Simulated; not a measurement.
## Frequency calculation of InH3

System: InH3, SMILES [InH3].
Method: CCSD(T)/def2-TZVP, RHF, core potentials def2-TZVP.

The geometry was optimised with CCSD(T)/def2-TZVP.

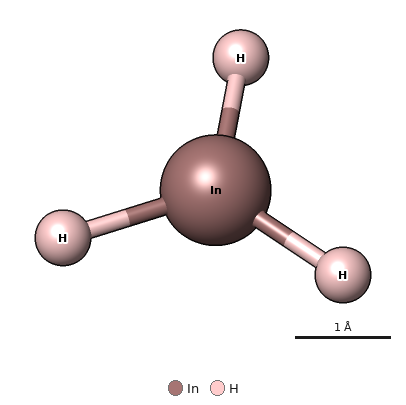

Fig. 1: The structure (ball-and-stick view, seen at a tilt). Sticks mark near contacts. Bond lengths as drawn: H–In 1.72 Å.

### Results in brief

| quantity | value |
| --- | --- |
| outcome | converged |
| total energy | −191.227414 hartree |
| SCF energy | −190.913505 hartree |
| MP2 energy | −191.206386 hartree |
| CCSD energy | −191.220450 hartree |
| correlation energy | −0.313909 hartree |
| (T) correction | −0.006964 hartree |
| basis functions | 68 |
| largest force | 0.000 eV/Å |
| T1 diagnostic | 0.015 |
| SCF solution under orbital rotations | stable |
| zero-point energy | 0.016892 hartree |
| wavenumbers, lowest and highest | 614 and 1859 cm⁻¹ |
| hardware | 1 thread of Arm Neoverse V2, 24 GiB of memory available, shared host |
| wall time | 5.8 min |
| peak memory | 0.42 GiB |

### Input
```yaml
crystal:
  periodic: [false, false, false]
  atoms:
    - {symbol: In, position_ang: [0.013907, -0.015098, -0.005075]}
    - {symbol: H, position_ang: [0.415061, 1.514300, 0.677443]}
    - {symbol: H, position_ang: [-1.094400, -0.107191, -1.319981]}
    - {symbol: H, position_ang: [0.721033, -1.452411, 0.627312]}
basis:
  gaussian:
    orbitals: def2-TZVP
magnetization:
  spin_polarized: false
  initial_magnetization: 0
correlation:
  method: ccsd_t
accuracy: high
scf:
  omitted_lower_state_checks: [cluster_reference]
phonons:
  temperatures: {t_min: 298.15, t_max: 298.15, t_step: 1}
```

Launch command:
```bash
dft run job.yaml --threads 1 --pin off --max-ram 3480MiB --events-out events.jsonl --progress --plain --runs-dir runs
```

### Log
```
Functional definition: HF
  name "HF"
  exchange = exact_x
  correlation = 0
these checks for a lower state are left out or cut short: cluster_reference
1398 factors; integrals over basis functions are off by at most 1.7e-9 eV
mean field evaluation 1: about -5194.6148 eV, gradient 9.3e0 eV
mean field evaluation 2: about -5194.6169 eV, gradient 9.3e0 eV
mean field evaluation 4: about -5195.0172 eV, gradient 1.3e0 eV
mean field evaluation 8: about -5195.0211 eV, gradient 5.4e-5 eV
mean field -5195.02113087 eV, -190.9135052477 hartree, gradient 7.6e-8 eV, S^2 0.000000; 0 other end points of the search recorded, 0 dependent functions left out
4 core orbitals not correlated: weight in the atoms' cores, before any rotation towards them, 1.000 or more for the frozen orbitals, at most 0.000 for the correlated occupied ones
reference -5195.02113087 eV, -190.9135052477 hartree; 8, 8 occupied and 56, 56 virtual orbitals, 1398 factors
second order -7.96970342 eV of doubles, -0.00000000 eV of singles
cycle   1  -8.05166456 eV  change   -8.2e-2 eV  update   7.6e-2
cycle   2  -8.32506359 eV  change   -2.7e-1 eV  update   2.4e-2
cycle   3  -8.35589318 eV  change   -3.1e-2 eV  update   9.8e-3
cycle   4  -8.35275181 eV  change    3.1e-3 eV  update   2.4e-3
cycle   5  -8.35244672 eV  change    3.1e-4 eV  update   5.2e-4
cycle   6  -8.35235712 eV  change    9.0e-5 eV  update   1.7e-4
cycle   7  -8.35236610 eV  change   -9.0e-6 eV  update   3.9e-5
cycle   8  -8.35238347 eV  change   -1.7e-5 eV  update   1.3e-5
cycle   9  -8.35238334 eV  change    1.3e-7 eV  update   3.6e-6
cycle  10  -8.35238293 eV  change    4.1e-7 eV  update   9.2e-7
cycle  11  -8.35238321 eV  change   -2.8e-7 eV  update   2.3e-7
cycle  12  -8.35238307 eV  change    1.5e-7 eV  update   5.9e-8
cycle  13  -8.35238308 eV  change   -1.9e-8 eV  update   2.2e-8
cycle  14  -8.35238322 eV  change   -1.3e-7 eV  update   7.8e-8
cycle  15  -8.35238322 eV  change   -6.2e-9 eV  update   2.1e-8
cycle  16  -8.35238323 eV  change   -7.0e-9 eV  update   5.0e-9
cycle  17  -8.35238323 eV  change    2.2e-9 eV  update   1.4e-9
cycle  18  -8.35238323 eV  change  -9.8e-11 eV  update  3.7e-10
perturbative correction -0.18951052 eV, -0.0069643832 hartree
the calculation of the forces begins
these checks for a lower state are left out or cut short: starts, cluster_reference, orbital_swaps, neighbouring_geometries, increment
1398 factors; integrals over basis functions are off by at most 1.7e-9 eV
mean field evaluation 16: about -5195.0211 eV, gradient 6.7e-5 eV
mean field -5195.02109696 eV, -190.9135040016 hartree, gradient 1.2e-8 eV, S^2 0.000000; 0 other end points of the search recorded, 0 dependent functions left out
[... from here on the field's lines of each further geometry are left out, up to the last ...]
4 core orbitals not correlated: weight in the atoms' cores, before any rotation towards them, 1.000 or more for the frozen orbitals, at most 0.000 for the correlated occupied ones
reference -5195.02128325 eV, -190.9135108475 hartree; 8, 8 occupied and 56, 56 virtual orbitals, 1398 factors
second order -7.96936209 eV of doubles, -0.00000000 eV of singles
cycle   1  -8.05141819 eV  change   -8.2e-2 eV  update   7.6e-2
cycle   2  -8.32487564 eV  change   -2.7e-1 eV  update   2.4e-2
cycle   3  -8.35571569 eV  change   -3.1e-2 eV  update   9.8e-3
cycle   4  -8.35257502 eV  change    3.1e-3 eV  update   2.4e-3
cycle   5  -8.35226978 eV  change    3.1e-4 eV  update   5.2e-4
cycle   6  -8.35218032 eV  change    8.9e-5 eV  update   1.7e-4
cycle   7  -8.35218906 eV  change   -8.7e-6 eV  update   3.9e-5
cycle   8  -8.35220649 eV  change   -1.7e-5 eV  update   1.3e-5
cycle   9  -8.35220634 eV  change    1.5e-7 eV  update   3.6e-6
cycle  10  -8.35220608 eV  change    2.6e-7 eV  update   9.3e-7
cycle  11  -8.35220631 eV  change   -2.2e-7 eV  update   2.2e-7
cycle  12  -8.35220620 eV  change    1.1e-7 eV  update   6.1e-8
cycle  13  -8.35220618 eV  change    1.4e-8 eV  update   2.3e-8
cycle  14  -8.35220642 eV  change   -2.3e-7 eV  update   7.0e-8
cycle  15  -8.35220643 eV  change   -1.7e-8 eV  update   1.8e-8
cycle  16  -8.35220644 eV  change   -9.0e-9 eV  update   4.2e-9
cycle  17  -8.35220644 eV  change    3.2e-9 eV  update   1.2e-9
cycle  18  -8.35220644 eV  change   4.0e-10 eV  update  3.6e-10
perturbative correction -0.18952772 eV, -0.0069650151 hartree
the calculation of the forces begins
these checks for a lower state are left out or cut short: starts, cluster_reference, orbital_swaps, neighbouring_geometries, increment
1398 factors; integrals over basis functions are off by at most 1.7e-9 eV
mean field -5195.02096330 eV, -190.9134990897 hartree, gradient 9.7e-8 eV, S^2 0.000000; 0 other end points of the search recorded, 0 dependent functions left out
4 core orbitals not correlated: weight in the atoms' cores, before any rotation towards them, 1.000 or more for the frozen orbitals, at most 0.000 for the correlated occupied ones
reference -5195.02096330 eV, -190.9134990897 hartree; 8, 8 occupied and 56, 56 virtual orbitals, 1398 factors
second order -7.97004455 eV of doubles, -0.00000000 eV of singles
cycle   1  -8.05191092 eV  change   -8.2e-2 eV  update   7.6e-2
cycle   2  -8.32525139 eV  change   -2.7e-1 eV  update   2.4e-2
cycle   3  -8.35607052 eV  change   -3.1e-2 eV  update   9.8e-3
cycle   4  -8.35292872 eV  change    3.1e-3 eV  update   2.4e-3
cycle   5  -8.35262380 eV  change    3.0e-4 eV  update   5.2e-4
cycle   6  -8.35253448 eV  change    8.9e-5 eV  update   1.7e-4
cycle   7  -8.35254329 eV  change   -8.8e-6 eV  update   3.9e-5
cycle   8  -8.35256057 eV  change   -1.7e-5 eV  update   1.3e-5
cycle   9  -8.35256030 eV  change    2.7e-7 eV  update   3.6e-6
cycle  10  -8.35255996 eV  change    3.4e-7 eV  update   9.3e-7
cycle  11  -8.35256022 eV  change   -2.6e-7 eV  update   2.3e-7
cycle  12  -8.35256013 eV  change    9.0e-8 eV  update   6.0e-8
cycle  13  -8.35256013 eV  change   -2.5e-9 eV  update   2.1e-8
cycle  14  -8.35256049 eV  change   -3.6e-7 eV  update   7.6e-8
cycle  15  -8.35256050 eV  change   -9.5e-9 eV  update   2.1e-8
cycle  16  -8.35256051 eV  change   -1.3e-8 eV  update   5.9e-9
cycle  17  -8.35256051 eV  change    4.1e-9 eV  update   2.1e-9
cycle  18  -8.35256051 eV  change   4.4e-10 eV  update  6.9e-10
perturbative correction -0.18949351 eV, -0.0069637582 hartree
the calculation of the forces begins
Total energy: -5203.56302462 eV, -191.2274140531 hartree
Atom 0 at     0.013907    -0.015098    -0.005075 Å, force    -0.000015     0.000007     0.000029 eV/Å
Atom 1 at     0.415061     1.514300     0.677443 Å, force     0.000019     0.000004     0.000008 eV/Å
Atom 2 at    -1.094400    -0.107191    -1.319981 Å, force    -0.000035     0.000004    -0.000056 eV/Å
Atom 3 at     0.721033    -1.452411     0.627312 Å, force     0.000031    -0.000014     0.000020 eV/Å
Dipole moment:     0.000007     0.000002     0.000001 e Å
Vibrations: 613.69 613.70 624.24 1852.00 1852.00 1859.21 cm⁻¹, zero-point energy 0.459662 eV
Checks for a lower state left out: cluster_reference
```

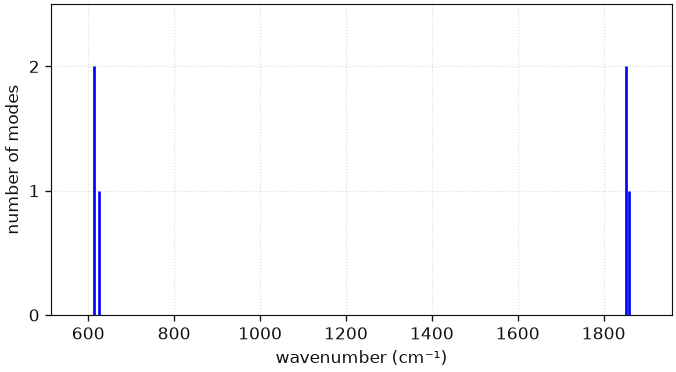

Fig. 2: Harmonic vibrational wavenumbers from the force constants; neighbouring modes closer than 6 cm⁻¹ are counted in one stick. 6 modes from 614 to 1859 cm⁻¹, none imaginary.
